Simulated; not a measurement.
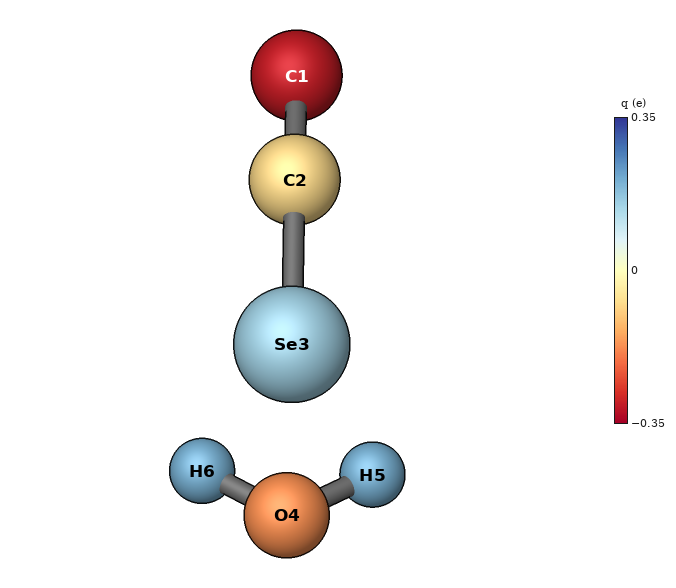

Atoms are coloured by their Mulliken charges. Computed geometry: PBE-D4/def2-SVP optimisation. No frequency run is at hand to confirm it as a minimum. Method: RKS PBE-D4/def2-SVP.

Q: Which atom carries the highest charge (most positive or least negative)?

A: H5, H6 (0.20 e).

Q: And the lowest?

A: C1 (−0.30 e).

Give the Mulliken charges atom by atom.

```json
{"atom": "C1", "value (e)": "−0.30"}
{"atom": "C2", "value (e)": "−0.07"}
{"atom": "Se3", "value (e)": "0.15"}
{"atom": "O4", "value (e)": "−0.17"}
{"atom": "H5", "value (e)": "0.20"}
{"atom": "H6", "value (e)": "0.20"}
```

Mulliken values depend strongly on the basis set and can even reverse the polarity of a bond.

Time and hardware: the run behind this (6 atoms in its input) took 15 s (wall time) on 2 threads of Intel Xeon 6975P-C. The host was shared, and the program was a development build.
